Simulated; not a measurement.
F₂H₃NSi···H₂O

Input

```
crystal:
  periodic: [false, false, false]
  atoms:
    - {symbol: Si, position_ang: [-0.738688, -0.781543, -0.511046]}
    - {symbol: N, position_ang: [0.934359, -0.513306, -0.367605]}
    - {symbol: F, position_ang: [-1.109975, -2.219593, -1.073347]}
    - {symbol: F, position_ang: [-1.349357, -0.750725, 0.953130]}
    - {symbol: H, position_ang: [-1.354394, 0.230384, -1.375175]}
    - {symbol: H, position_ang: [0.679582, 1.318323, 0.681350]}
    - {symbol: O, position_ang: [0.271071, 2.146126, 0.968201]}
    - {symbol: H, position_ang: [1.442262, -0.195317, -1.179658]}
    - {symbol: H, position_ang: [1.503353, -1.135021, 0.188127]}
    - {symbol: H, position_ang: [-0.278212, 1.900472, 1.716022]}
basis:
  gaussian: {orbitals: def2-TZVPP}
hamiltonian: {xc: pbe0, dispersion: d4}
output: {orbitals: {seedname: orbitals}}
```

Run with:

```sh
dft run in.yaml --threads 4 --pin off --events-out ev --progress --plain --max-ram 9574MiB
```

The reactant side of a reaction path; geometry: PBE0-D4/def2-TZVP.

Level of theory: RKS PBE0-D4/def2-TZVPP.

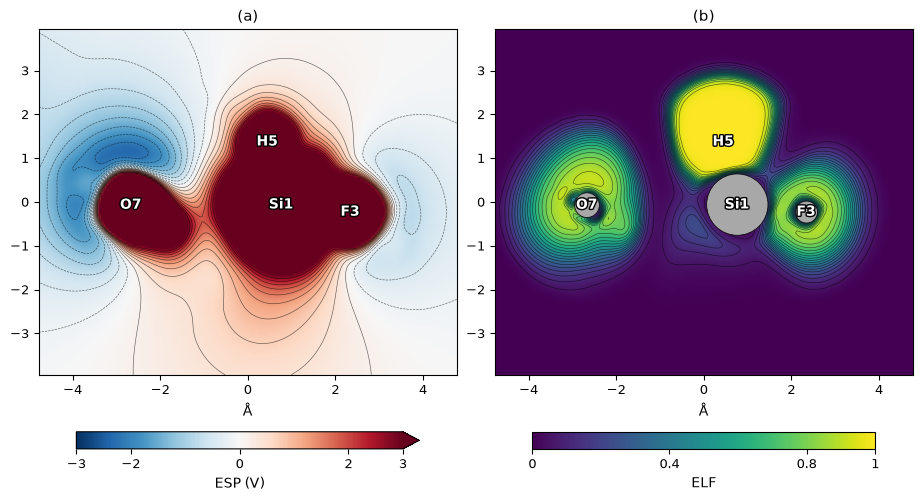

Figure 1. (a) electrostatic potential; (b) ELF on the plane of atoms F3, Si1 and H5. Grey discs cover the atomic cores in the ELF map.

Read the bonding off the picture.

- The section cuts through Si, F, H and O sites.
- Si–F (1.59 Å): the ELF peaks at about 0.85 in the valence shell of F, 0.6 Å from its nucleus, and is about 0.50 at the midpoint.
- Si–H (1.47 Å): the ELF climbs to about 1 towards the hydrogen, as it does in any bond to H.
- The ELF also peaks beside F3 and O7, away from the bonds: lone-pair regions.
- Outside the dense part of the complex the potential is most negative (−2.3 V) near O7.

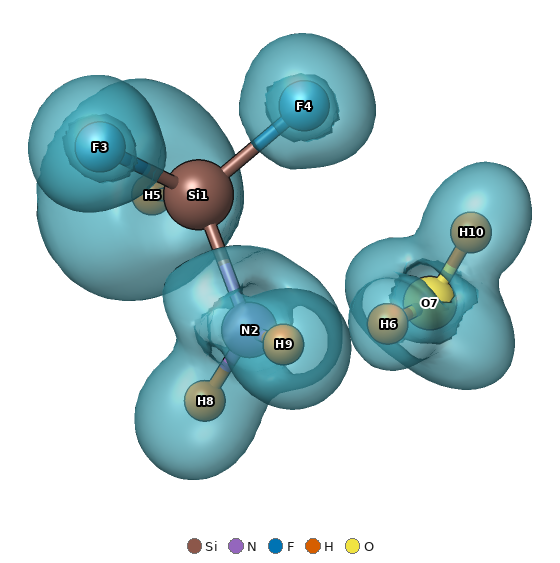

Figure 2. Isosurface of the ELF at 0.75 (cyan), seen at an oblique angle. Core shells and regions of very low density are left out.

Where are the electrons localised?

The surface consists of one region around a hydrogen nucleus, two regions wrapped around F (its lone pairs, merged into a ring or cap), one joined region spread over several atoms (H, N), in which their bonds and any lone pairs are merged and one joined region spread over several atoms (H, O), in which their bonds and any lone pairs are merged. Profiles from the grid: N2···H6 (2.13 Å): the ELF dips to about 0.10 between them: by its geometry a hydrogen bond between the two molecules, with no shared pair.

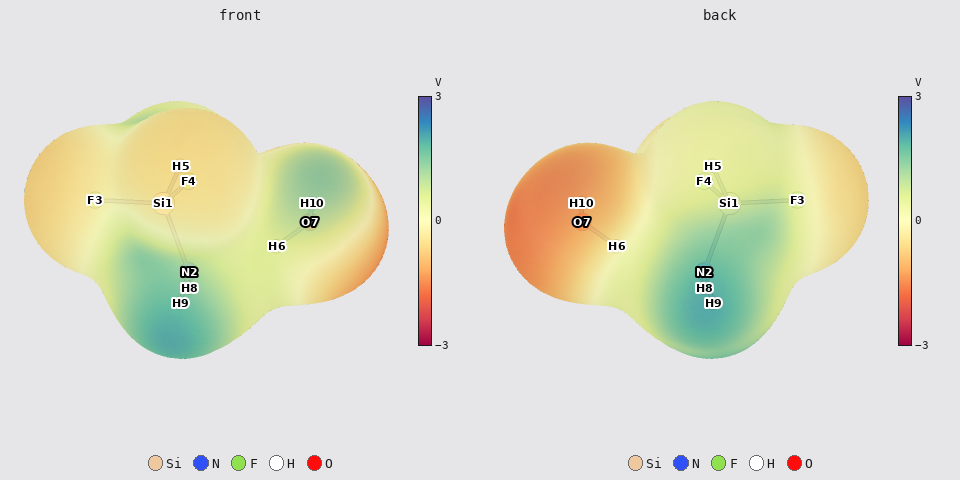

Figure 3. The electrostatic potential painted on the density surface at 0.001 e/bohr³, seen from the front and from behind; the colour scale runs from red (negative) to blue (positive).

Which sites attract a positive test charge, and which a negative one?

A positive charge is drawn to the negative regions and a negative charge to the positive ones. The most negative region (about −1.7 V) lies over O7, the most positive (about +2.0 V) over H8 and H9. O7 is a likely acceptor of a hydrogen bond.

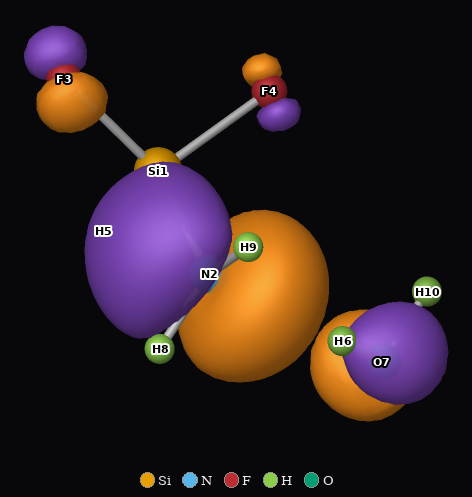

Figure 4. The HOMO−1 at ±0.15 Å⁻³ᐟ² (orange and purple are the two phases), seen at an oblique angle.

Where does this orbital lie, and at what energy?

It lies mainly on N2 (about 60 %) and O7 (about 15 %). Its energy is −8.93 eV.

Time and hardware: a run of the PBE0-D4/def2-TZVPP calculation behind this (10 atoms in its input) needed 2.4 s of wall time on 4 threads of Arm Neoverse V1. The host was shared with other jobs. The program was a development build.
